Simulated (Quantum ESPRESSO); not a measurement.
# Electron bands of SnSe

A single layer of SnSe with a rectangular cell, 2.7 Å from its lowest to its highest nuclei; a = 4.381 Å and b = 4.296 Å in the plane. These bands were calculated in Quantum ESPRESSO with the PBE functional (a plane-wave cutoff of 1415 eV). Dots are the computed points. Zero is the top of the valence band.

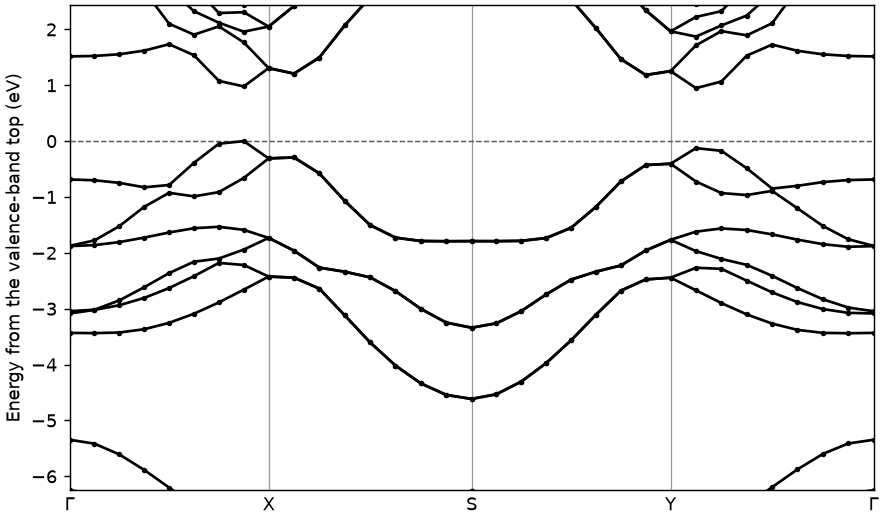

**Where on the path is the highest filled state?** Between X and Γ (about 12 % of the way from X).

**Where does the lowest empty state lie?** Between Y and Γ (about 12 % of the way from Y).

**Is the gap on this path direct, and how large is it?** Indirect, 0.95 eV; the smallest vertical gap is 0.98 eV.

Gaps from PBE tend to fall short of measured ones, often by a third or more. Spin–orbit coupling is left out.

Measured cost of this study's runs, whether or not they are used above (Quantum ESPRESSO's pw.x, PBE, SnSe, 4 atoms, cutoff 104 Ry), all on 8 MPI ranks of AMD EPYC 7R43 (Zen 3), shared host:

| run | k-mesh | wall time |
| --- | --- | --- |
| SCF | 8×8×1 | 2.4 min |
| bands at fixed density | – | 33 s |

Each time is that of one step. Some steps read the files of earlier runs, which need not all be listed here.

[This study's Quantum ESPRESSO runs used version 7.5.]
